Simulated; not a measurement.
# A Zn vacancy in chalcopyrite ZnSnP2, 63 atoms, charge −2

Aim: the barrier for an atom's jump, from a relaxed start and a climbing-image band; single points by other levels frame it (PBEsol and HSE06).

Method: density functional theory, PAW datasets, plane waves.

### Step 1. The starting cell

63 atoms (15 Zn, 16 Sn, 32 P); a = 11.244 Å, b = 11.244 Å, c = 11.281 Å, α = 90.00°, β = 90.00°, γ = 90.00°. All atoms were shaken off their sites by about 0.02 Å along each axis; atoms next to an added one may be pushed further to make room. Defect site 1: (0.500, 0.250, 0.250).

Plan of the steps: (2) PBEsol relaxation at the single k point (¼, ¼, ¼), on 1 × NVIDIA GB200 with 8 threads of Arm Neoverse-V2; (3) HSE06 single point at the single k point (¼, ¼, ¼), on 1 × NVIDIA GB200 with 8 threads of Arm Neoverse-V2; (4) PBEsol band at the single k point (¼, ¼, ¼), on 1 × NVIDIA GB200 with 8 threads of Arm Neoverse-V2; (5) HSE06 single point at the single k point (¼, ¼, ¼), on 1 × NVIDIA GB200 with 8 threads of Arm Neoverse-V2.

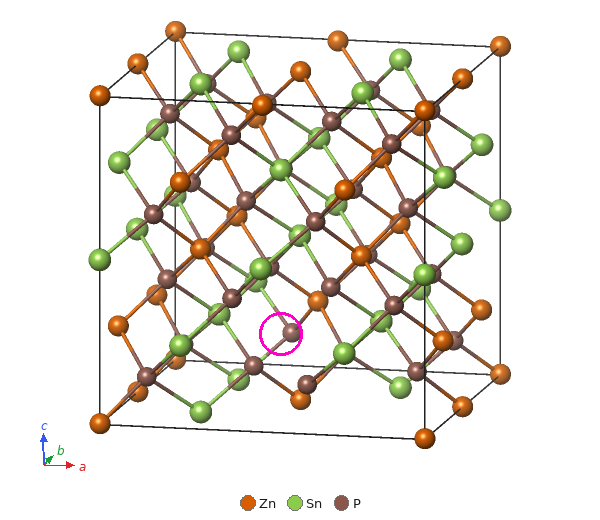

Start, viewed slightly off an axis; zinc orange, tin green, phosphorus brown. Rings mark the defect. Atoms on faces are repeated.

### Step 2. PBEsol relaxation in the fixed cell

File in.yaml:

```yaml
crystal:
  lattice:
    - [11.243826, -0.000237, -0.000050]
    - [-0.000237, 11.243826, -0.000050]
    - [-0.000050, -0.000050, 11.280960]
  atoms:
    - { symbol: Zn, position: [0.001409, 0.999237, 0.002787] }
    - { symbol: Zn, position: [0.001161, 0.499855, 0.001811] }
    - { symbol: Zn, position: [0.501472, 0.997592, 0.996406] }
    - { symbol: Zn, position: [0.502544, 0.499326, 0.000927] }
    - { symbol: Zn, position: [0.999844, 0.246935, 0.252209] }
    - { symbol: Zn, position: [0.000615, 0.752800, 0.247117] }
    - { symbol: Zn, position: [0.497595, 0.749624, 0.251477] }
    - { symbol: Zn, position: [0.248334, 0.999808, 0.750012] }
    - { symbol: Zn, position: [0.249949, 0.498046, 0.751267] }
    - { symbol: Zn, position: [0.753809, 0.002879, 0.748559] }
    - { symbol: Zn, position: [0.750844, 0.502582, 0.748736] }
    - { symbol: Zn, position: [0.251856, 0.251044, 0.496895] }
    - { symbol: Zn, position: [0.248318, 0.750874, 0.499663] }
    - { symbol: Zn, position: [0.747554, 0.249485, 0.498921] }
    - { symbol: Zn, position: [0.749779, 0.751246, 0.499247] }
    - { symbol: Sn, position: [0.999878, 0.001476, 0.501775] }
    - { symbol: Sn, position: [0.998883, 0.500591, 0.497692] }
    - { symbol: Sn, position: [0.495590, 0.000401, 0.496898] }
    - { symbol: Sn, position: [0.499095, 0.503593, 0.499920] }
    - { symbol: Sn, position: [0.248826, 0.999396, 0.252071] }
    - { symbol: Sn, position: [0.251679, 0.499914, 0.249197] }
    - { symbol: Sn, position: [0.752616, 0.000969, 0.250614] }
    - { symbol: Sn, position: [0.750326, 0.501950, 0.250493] }
    - { symbol: Sn, position: [0.252964, 0.251240, 0.000341] }
    - { symbol: Sn, position: [0.253007, 0.751358, 0.000777] }
    - { symbol: Sn, position: [0.751223, 0.252122, 0.995357] }
    - { symbol: Sn, position: [0.751350, 0.750249, 0.999289] }
    - { symbol: Sn, position: [0.001602, 0.251752, 0.749469] }
    - { symbol: Sn, position: [0.003222, 0.746789, 0.752159] }
    - { symbol: Sn, position: [0.499513, 0.250520, 0.749691] }
    - { symbol: Sn, position: [0.501102, 0.749840, 0.748423] }
    - { symbol: P, position: [0.116025, 0.122709, 0.126406] }
    - { symbol: P, position: [0.113064, 0.623852, 0.127061] }
    - { symbol: P, position: [0.610229, 0.122072, 0.125727] }
    - { symbol: P, position: [0.612143, 0.624126, 0.124211] }
    - { symbol: P, position: [0.136685, 0.125609, 0.622125] }
    - { symbol: P, position: [0.136362, 0.623037, 0.621971] }
    - { symbol: P, position: [0.635801, 0.124019, 0.622903] }
    - { symbol: P, position: [0.635141, 0.623516, 0.624358] }
    - { symbol: P, position: [0.387177, 0.373825, 0.123281] }
    - { symbol: P, position: [0.388574, 0.875844, 0.125636] }
    - { symbol: P, position: [0.889122, 0.376964, 0.127842] }
    - { symbol: P, position: [0.885713, 0.876199, 0.124176] }
    - { symbol: P, position: [0.375409, 0.137124, 0.374684] }
    - { symbol: P, position: [0.375428, 0.634416, 0.373539] }
    - { symbol: P, position: [0.874229, 0.137422, 0.375755] }
    - { symbol: P, position: [0.873652, 0.637518, 0.373710] }
    - { symbol: P, position: [0.123719, 0.362432, 0.377488] }
    - { symbol: P, position: [0.123606, 0.862815, 0.374704] }
    - { symbol: P, position: [0.627447, 0.360848, 0.376749] }
    - { symbol: P, position: [0.624512, 0.862060, 0.377266] }
    - { symbol: P, position: [0.378373, 0.115455, 0.876853] }
    - { symbol: P, position: [0.372168, 0.612496, 0.876090] }
    - { symbol: P, position: [0.872366, 0.112686, 0.873094] }
    - { symbol: P, position: [0.875797, 0.614022, 0.877544] }
    - { symbol: P, position: [0.364018, 0.372848, 0.625057] }
    - { symbol: P, position: [0.360285, 0.876705, 0.624540] }
    - { symbol: P, position: [0.862138, 0.376034, 0.625719] }
    - { symbol: P, position: [0.864370, 0.876344, 0.625561] }
    - { symbol: P, position: [0.125835, 0.389054, 0.877226] }
    - { symbol: P, position: [0.122649, 0.887703, 0.870061] }
    - { symbol: P, position: [0.624631, 0.385127, 0.876952] }
    - { symbol: P, position: [0.626139, 0.890982, 0.872235] }
  symmetry: { detect: false }
kpoints:
  mp_grid: { grid: [1, 1, 1], shift: [0.25, 0.25, 0.25] }
hamiltonian:
  xc: pbesol
total_charge: -2
scf:
  occupations: { method: fermi_dirac, width: 0.01 }
relax:
  f_tol: 0.03
  max_steps: 80
  escape_saddle: false
  adjacent_minimum: "off"
output:
  forces: true
  eigenvalues: true
  populations: true
  charged_corrections: { epsilon: 10 }
```

Run with:

```bash
> dft run in.yaml --threads 8 --pin off --max-ram 118750MiB --runs-dir r --events-out ev --progress --plain --backend cuda --devices 0, --max-vram 170GiB
```

Output:

```text
Pseudopotentials: kind: paw
Functional definition: PBEsol
  exchange = pbesol_x
  correlation = pbesol_c
Crystal: 63 atoms, lattice volume = 1426.180 Å³
Basis set: ecut = 420 eV, 27897 PW (Γ), exchange–correlation on 160×160×160 points (8 copies of the dense FFT grid, shifted against one another)
Bands: 346, of which v1, the nominal top of the filled ones, is band 283 counted from 1 (282 counted from 0)
Symmetry: 1 space group operations
k-points: 1
Non-local potential: Zn, projectors of the file, l = 0: 2, l = 1: 2, l = 2: 3, l = 3: 1
Non-local potential: Sn, projectors of the file, l = 0: 2, l = 1: 2, l = 2: 2, l = 3: 2
Non-local potential: P, projectors of the file, l = 0: 2, l = 1: 2, l = 2: 2
PAW form: soft (Blöchl's): semilocal exchange-correlation on the pseudo side does not see the compensation charge
PAW frozen core: Zn, regenerated for the run's functional, and the local potential with it (the file was generated under x = pbe(κ = 0.804, μ = 0.2195149727645171), c = pbe(β = 0.06672455060314922))
PAW frozen core: Sn, regenerated for the run's functional, and the local potential with it (the file was generated under x = pbe(κ = 0.804, μ = 0.2195149727645171), c = pbe(β = 0.06672455060314922))
PAW frozen core: P, regenerated for the run's functional, and the local potential with it (the file was generated under x = pbe(κ = 0.804, μ = 0.2195149727645171), c = pbe(β = 0.06672455060314922))
PAW one-centre angular grid: Zn, 590 points (default); XC on 64 Gauss nodes
PAW one-centre angular grid: Sn, 590 points (default); XC on 64 Gauss nodes
PAW one-centre angular grid: P, 110 points (default); XC on 64 Gauss nodes
Initial density: superposition of atomic densities (neutral atoms scaled as one to the charged cell's electrons: chi_scale 0, normalization atom), corrected by the library's trained network
Initial wavefunctions: pseudopotential atomic-orbital guess
Functional: x = pbesol(κ = 0.804, μ = 0.12345679012345678), c = pbesol(β = 0.046)
SCF iter   1: F=—  HF=-168085.653074 eV  |F-HF|=—  |Δ(HF+E_count)|=         —  Δρ=1.51e-2  dr2=2.82e0  ethr=1.77e-3  ⟨swp⟩=8.0  Hψ=1637  notcnv=0  defer=24
preconditioner: auto → Resta (q_TF=auto, 2.339 Å⁻¹)  ε∞=4.2  [insulator: Δε(μ)=1.196 eV  Ē_g=13.004 eV  σ=0.010 eV  W_gap=1.00  n_scr=304 (ndim 8)  ℏωp=23.4 eV  f_vac=0.007  D(μ)=0.00/eV (n_scr^D=0)  ε∞_Penn≈4.2]
SCF iter   2: F=—  HF=-168084.881641 eV  |F-HF|=—  |Δ(HF+E_count)|=   7.71e-1  Δρ=4.38e-3  dr2=2.49e-1  ethr=4.97e-4  ⟨swp⟩=2.0  Hψ=574  notcnv=0  defer=58
[... 5 lines of SCF cycles left out ...]
SCF iter   8: F=—  HF=-168084.695754 eV  |F-HF|=—  |Δ(HF+E_count)|=   2.12e-5  Δρ=4.93e-5  dr2=2.55e-5  ethr=3.98e-9  ⟨swp⟩=16.0  Hψ=2270  notcnv=0
SCF iter   9: F=-168084.695756 eV  HF=-168084.695756 eV  |F-HF|=5.54e-7  |Δ(HF+E_count)|=   2.01e-6  Δρ=1.28e-5  dr2=3.03e-6  ethr=3.98e-9  ⟨swp⟩=5.0  Hψ=1111  notcnv=0
SCF 1 converged in 9 iterations: F = -168084.695756 eV  dr2 = 3.03e-6
relax step   1: F+E_penalty+E_count = -168084.69575554 eV  Δ(F+E_penalty+E_count) = +0.000e0 eV  max|allowed force component| = 1.179e0 eV/Å  Δτ_max = 0.0000 Å  (9 SCF iters, dr2 threshold 2.25e-5 eV, accepted)
[... 12 lines left out ...]
relax step   2: F+E_penalty+E_count = -168085.53313375 eV  Δ(F+E_penalty+E_count) = -8.374e-1 eV  max|allowed force component| = 3.561e-1 eV/Å  Δτ_max = 0.1970 Å  (7 SCF iters, dr2 threshold 8.69e-5 eV, accepted)
[... 2 lines left out ...]
relax step   3: F+E_penalty+E_count = -168085.67297030 eV  Δ(F+E_penalty+E_count) = -1.398e-1 eV  max|allowed force component| = 1.789e-1 eV/Å  Δτ_max = 0.1707 Å  (7 SCF iters, dr2 threshold 7.92e-6 eV, accepted)
[... 9 lines left out ...]
relax step   4: F+E_penalty+E_count = -168085.65680387 eV  Δ(F+E_penalty+E_count) = +1.617e-2 eV  max|allowed force component| = 1.389e-1 eV/Å  Δτ_max = 0.0695 Å  (7 SCF iters, dr2 threshold 2.92e-6 eV, rejected (line search))
[... 10 lines left out ...]
relax step   5: F+E_penalty+E_count = -168085.69008302 eV  Δ(F+E_penalty+E_count) = -1.711e-2 eV  max|allowed force component| = 1.176e-2 eV/Å  Δτ_max = 0.0282 Å  (8 SCF iters, accepted)
SCF converged after 8 iterations
Free energy (F): -168085.690083 eV
Harris-Foulkes:  -168085.690083 eV  (|F-HF|=3.01e-8)
Internal energy: -168085.690083 eV  (E = F + TS)
E sigma→0 (E₀):  -168085.690083 eV
Fermi energy:    7.778493 eV
--- Per-component energies (eV) ---
  E_band       = -1682.515130
  E_kinetic    = 7220.018792
  E_local      = -49338.198800  (includes V_loc(G=0)·N_el)
  E_nonlocal   = 9807.245237
  E_hartree    = 23391.590233
  E_xc         = -10059.870382
  E_vxc        = -4290.222393  (∫ρ·V_xc dr)
  E_paw        = -109643.667047  (= ΣΔE_a)
  E_vpaw       = -11864.534221  (= ΣTr[D̂ρ^β])
  E_aug_tail   = -0.005220  (compensation charges beyond the density's cutoff)
  E_ewald      = -39480.795731
  E_core_change = 17.992834  (= ΣΔE_core)
  E_smearing   = -0.000000  (= −TS)
  E_closure    = -0.000000  (closes the sum)
  E_deformation_potential = -25.777008  (in the stress; not in F)
  Σ components = -168085.690083   (vs F -168085.690083, Δ=0.00e0)
--- Forces (eV/Å), atoms counted from 1 ---
  atom   1  Zn     0.00505216    -0.00001213     0.00330904
  atom   2  Zn    -0.00128172     0.00189169     0.00095999
  atom   3  Zn    -0.01175739     0.00613207     0.00517379
  atom   4  Zn    -0.00177820     0.00293558     0.00168882
  atom   5  Zn     0.00182220     0.00110103    -0.00062693
  atom   6  Zn    -0.00354205    -0.00017760    -0.00108262
  atom   7  Zn     0.00580518     0.00294758     0.00414025
  atom   8  Zn     0.00069169     0.00537973    -0.00171521
  atom   9  Zn    -0.00314998     0.00359400     0.00004098
  atom  10  Zn    -0.00481501     0.00228373    -0.00248466
  atom  11  Zn    -0.00542332     0.00221866     0.00442061
  atom  12  Zn     0.00247035    -0.00500824     0.00191785
  atom  13  Zn     0.00437600    -0.00510442    -0.00732895
  atom  14  Zn     0.00845902    -0.00305005     0.00555143
  atom  15  Zn    -0.00024121    -0.00387265     0.00132813
  atom  16  Sn     0.00574589     0.00179853    -0.00191080
  atom  17  Sn     0.00132943    -0.00565983    -0.00225230
  atom  18  Sn    -0.00005506     0.00392538    -0.00239967
  atom  19  Sn     0.00266190     0.00244481    -0.00131772
  atom  20  Sn    -0.00456827    -0.00208111    -0.00031269
  atom  21  Sn     0.00401084    -0.00187597     0.00255960
  atom  22  Sn     0.00013422     0.00494892     0.00121917
  atom  23  Sn    -0.00686476     0.00222401     0.00150768
  atom  24  Sn     0.00096265     0.00288854    -0.00336231
  atom  25  Sn     0.00130377    -0.00219562    -0.00227404
  atom  26  Sn    -0.00401404    -0.00583587     0.00092072
  atom  27  Sn    -0.00256291     0.00074305    -0.00515599
  atom  28  Sn    -0.00084877    -0.00036862    -0.00091741
  atom  29  Sn    -0.00024568     0.00328474    -0.00004351
  atom  30  Sn     0.00433546     0.00057461     0.00073853
  atom  31  Sn     0.00479676     0.00309354    -0.00334206
  atom  32  P     -0.00251046    -0.00426145    -0.00038587
  atom  33  P      0.00244119    -0.00408184     0.00042358
  atom  34  P      0.00381575    -0.00617309    -0.00248304
  atom  35  P      0.00228222    -0.00297323    -0.00289809
  atom  36  P      0.00333379    -0.00173599     0.00112326
  atom  37  P     -0.00403771    -0.00076530     0.00011837
  atom  38  P     -0.00074393     0.00055678    -0.00152443
  atom  39  P      0.00042899     0.00037904    -0.00040985
  atom  40  P     -0.00219081     0.00076369     0.00010631
  atom  41  P      0.00320702     0.00752032     0.00255596
  atom  42  P      0.00159210     0.00477683     0.00308969
  atom  43  P     -0.00035635    -0.00117985     0.00263503
  atom  44  P      0.00656242     0.00352608     0.00416240
  atom  45  P     -0.00166783     0.00408808     0.00272934
  atom  46  P     -0.00413393    -0.00131312     0.00067557
  atom  47  P      0.00019400    -0.00241318     0.00067272
  atom  48  P     -0.00294580     0.00196292     0.00027698
  atom  49  P      0.00127095     0.00599340    -0.00038182
  atom  50  P     -0.00235268    -0.01035019    -0.00206852
  atom  51  P     -0.00582270     0.00056167    -0.00274159
  atom  52  P      0.00428938    -0.00014632     0.00251467
  atom  53  P     -0.00120569    -0.00506925     0.00466759
  atom  54  P     -0.00277337     0.00184295    -0.00745545
  atom  55  P     -0.00065052     0.00203172    -0.00150399
  atom  56  P      0.00425379    -0.00207383    -0.00137348
  atom  57  P     -0.00446871     0.00342160    -0.00324717
  atom  58  P     -0.00796543    -0.00106180    -0.00505762
  atom  59  P      0.00077018     0.00213463     0.00167079
  atom  60  P      0.00350169    -0.00263980     0.00186946
  atom  61  P     -0.00021047    -0.00221766     0.00161533
  atom  62  P      0.00336585    -0.00571886     0.00120761
  atom  63  P     -0.00008813    -0.00456252     0.00046045
  max |Σ_I F_I| component: 9.49e-6 eV/Å
--- Charged-cell corrections in eV (Makov–Payne, q = -2.000 e, ε = 10.000) ---
  F (periodic)     = -168085.690083  (uncorrected; the corrections below are reported, never added to it)
  E_corr1          = +0.725928  (monopole, q²α_M/2εL)
  F Makov-Payne    = -168084.964155  (F + E_corr1; no measured alignment; for a localised charge, not one spread in a band: unchecked)
--- Band table (eV) ---
  k-point 0: bands = [... 271 lower levels ..., "6.1661", "6.2151", "6.2326", "6.2685", "6.3303", "6.3862", "6.4671", "6.6021", "6.7247", "6.8139", "7.1189", "7.1347", "8.4204", "8.6402", "8.6560", "8.6991", "8.7972", "8.9171", "8.9404", "9.0187", "9.0389", "9.0744", "9.0978", "9.2092", ... 51 higher levels ...]
--- Relaxed structure (5 steps of the walk, 4 accepted, 0 SCFs on fresh bases) ---
  F+E_penalty+E_count = -168085.69008302 eV   max|allowed force component| = 1.176e-2 eV/Å
  atoms:
    - { symbol: Zn, position: [0.0012139408869798942, 1.0014277519478418, 0.0007597738553597256] }
    - { symbol: Zn, position: [-0.0006124588420974123, 0.5001933075851852, -0.00045570642246091776] }
[... 9 atoms left out ...]
    - { symbol: Zn, position: [0.25562305173769084, 0.24586522123352458, 0.4942767619347139] }
[... 1 atom left out ...]
    - { symbol: Zn, position: [0.7395613686014874, 0.25372856801419513, 0.4899752273545306] }
[... 3 atoms left out ...]
    - { symbol: Sn, position: [0.49642617047185555, 0.003328522853333584, 0.49840806970497925] }
[... 2 atoms left out ...]
    - { symbol: Sn, position: [0.25482730623331695, 0.4977595415941338, 0.24624329332983372] }
[... 2 atoms left out ...]
    - { symbol: Sn, position: [0.255667011614491, 0.2572985965680195, 0.00542322855890579] }
[... 9 atoms left out ...]
    - { symbol: P, position: [0.607471065827268, 0.13867345406205214, 0.13641226817909421] }
[... 5 atoms left out ...]
    - { symbol: P, position: [0.3975372394944146, 0.3650919106258146, 0.13926234879940502] }
[... 3 atoms left out ...]
    - { symbol: P, position: [0.3906755347230788, 0.14790449816496035, 0.3672354926792916] }
[... 5 atoms left out ...]
    - { symbol: P, position: [0.6044055924861177, 0.3475587236637909, 0.3555940582535519] }
[... 13 atoms left out; the next input holds them all, rounded ...]
--- Löwdin populations: 63 sites ---
  site symbol       q [e]
     0     Zn     10.7619
     1     Zn     10.7608
     2     Zn     10.7742
     3     Zn     10.7668
     4     Zn     10.7614
     5     Zn     10.7614
     6     Zn     10.7616
     7     Zn     10.7626
     8     Zn     10.7611
     9     Zn     10.7610
    10     Zn     10.7615
    11     Zn     10.7668
    12     Zn     10.7613
    13     Zn     10.7769
    14     Zn     10.7609
    15     Sn     13.5184
    16     Sn     13.5198
    17     Sn     13.5356
    18     Sn     13.5481
    19     Sn     13.5392
    20     Sn     13.5338
    21     Sn     13.5318
    22     Sn     13.5465
    23     Sn     13.5405
    24     Sn     13.5196
    25     Sn     13.5345
    26     Sn     13.5180
    27     Sn     13.5219
    28     Sn     13.5182
    29     Sn     13.5225
    30     Sn     13.5221
    31      P      5.7576
    32      P      5.7503
    33      P      5.5387
    34      P      5.7466
    35      P      5.7429
    36      P      5.7509
    37      P      5.7572
    38      P      5.7607
    39      P      5.5488
    40      P      5.7552
    41      P      5.7642
    42      P      5.7573
    43      P      5.5450
    44      P      5.7656
    45      P      5.7556
    46      P      5.7557
    47      P      5.7451
    48      P      5.7503
    49      P      5.5032
    50      P      5.7534
    51      P      5.7471
    52      P      5.7353
    53      P      5.7513
    54      P      5.7422
    55      P      5.7467
    56      P      5.7512
    57      P      5.7340
    58      P      5.7427
    59      P      5.7627
    60      P      5.7516
    61      P      5.7542
    62      P      5.7438
  spilling = 0.008661 (of n_electrons = 566.000000)
```

It took 4.9 s on 1 × NVIDIA GB200 with 8 threads of Arm Neoverse-V2, shared host; peak host memory 2 GiB.

Recorded steps of the relaxation:

```tsv
accepted step	energy change (eV)	largest force component (eV/Å)	SCF cycles
1	0.000	1.179	9
2	-0.837	0.356	7
3	-0.977	0.179	7
4	-0.994	0.012	8
```

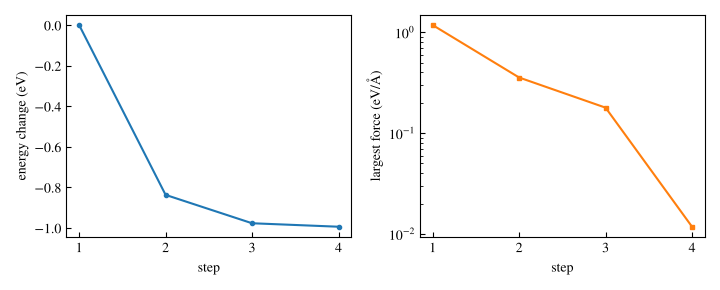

Energy and largest force component along the relaxation.

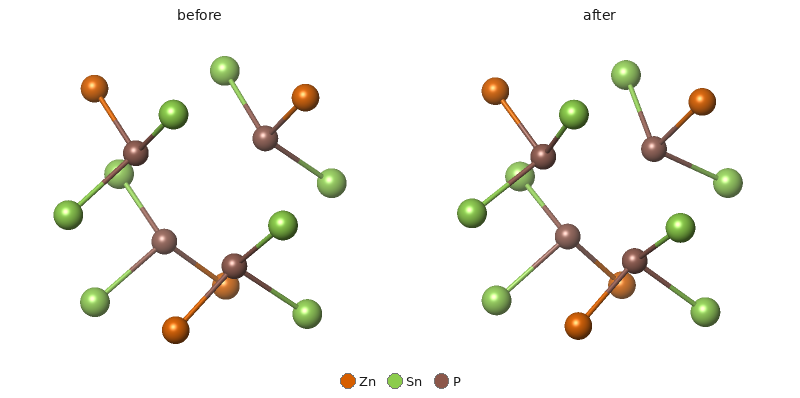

The atoms within about 4 Å of the defect, before and after.

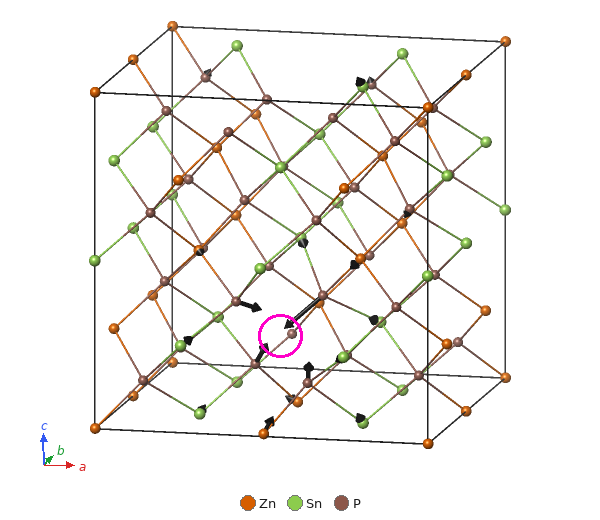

The relaxed cell; black arrows show the larger shifts of the atoms, drawn 4 times longer.

Distances from the vacant site:

```tsv
atom	before (Å)	after (Å)	own shift (Å)
P50	2.377	2.000	0.383
P40	2.365	2.136	0.236
P44	2.356	2.140	0.226
P34	2.360	2.161	0.224
```

At the single k point (¼, ¼, ¼) the filled levels end at 7.135 eV and the empty ones begin at 8.420 eV, a spacing of 1.29 eV. This point lies off Γ, so the spacing can exceed the gap by much.

(Continued in part 2 of 2.)
